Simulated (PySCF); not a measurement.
## Frequency calculation, with input and output: P2H6

System: P2H6.
Method: RKS-based PBE0, P def2-TZVP, H def2-TZVP; non-relativistic Hamiltonian; density fitting (PySCF 2.14.0).

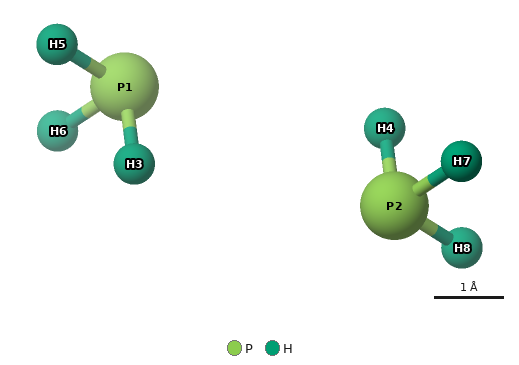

The structure (ball-and-stick view, seen at a tilt; atoms are numbered from 1 in the order of the input). Bond lengths as drawn: H–P 1.42 Å.

**Input**
```python
from pyscf import gto, scf, dft
mol = gto.M(atom='''
P      2.237453    -0.146365     0.000000
P     -2.237453     0.146365     0.000000
H      1.503682     1.068598     0.000000
H     -1.503682    -1.068598     0.000000
H      3.111908     0.286737     1.031257
H      3.111908     0.286737    -1.031257
H     -3.111908    -0.286737     1.031257
H     -3.111908    -0.286737    -1.031257''',
    basis={'P': 'def2-TZVP', 'H': 'def2-TZVP'},
    charge=0, spin=0)
mf = dft.RKS(mol, xc='PBE0')
mf.grids.atom_grid = (75, 302)
aux = {'P': 'def2-universal-JKFIT', 'H': 'def2-universal-JKFIT'}
mf = mf.density_fit(auxbasis=aux)
mf.conv_tol = 1e-09
mf.diis_space = 10
mf.max_cycle = 60
mf.verbose = 4
mf.kernel()
```

The script is an equivalent of the set-up of the self-consistent field. The run itself was carried out by a driver, which started from the orbitals of the step before it where there was one and computed the further properties.

Run on 4 threads of Arm Neoverse V1, 24 GiB of memory available, shared host.

Run as:
```bash
OMP_NUM_THREADS=4 python axn.py task.json out
```

**Log**
```
init E= -686.03271695926
  HOMO = -0.287621382394298  LUMO = 0.0199317706601344  gap/eV = 8.36895
cycle= 1 E= -686.03271695926  delta_E= -2.27e-13  |g|= 3.32e-06  |ddm|= 7.33e-06
  HOMO = -0.287622024603342  LUMO = 0.0199314702875731  gap/eV = 8.36896
Extra cycle  E= -686.032716959262  delta_E= -1.36e-12  |g|= 2.71e-06  |ddm|= 5.79e-06
converged SCF energy = -686.032716959262
```

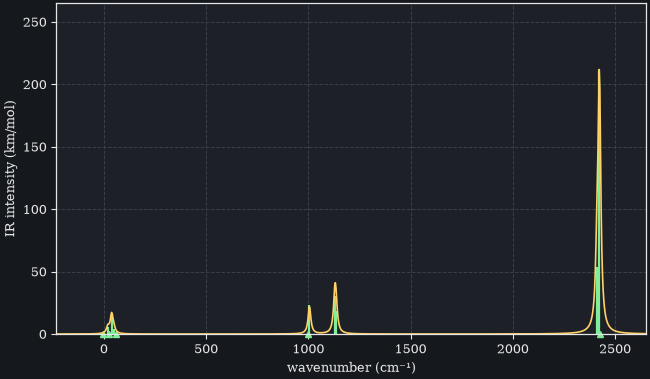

Harmonic infrared spectrum, unscaled: sticks (degenerate modes added up, dark ones marked on the axis) with a Lorentzian envelope of 16 cm⁻¹ full width, scaled to the tallest stick. 18 modes from 5i to 2427 cm⁻¹, none imaginary beyond the noise of the force constants (under 8i cm⁻¹). The strongest line is at 2424 cm⁻¹ (212 km/mol).

**Key numbers**

| quantity | value |
| --- | --- |
| outcome | converged |
| total energy | −686.032717 hartree |
| HOMO | −7.83 eV |
| LUMO | 0.54 eV |
| zero-point energy | 0.048420 hartree |
| dipole moment | 0.00 D |
| wavenumbers, lowest and highest | 5i and 2427 cm⁻¹ |
| wall time | 77 s (CPU time 3.4 min) |
| peak memory | 1.9 GiB |

**Remarks**

Checks after the run noted: a mode under 25 cm-1 is near the numerical noise.
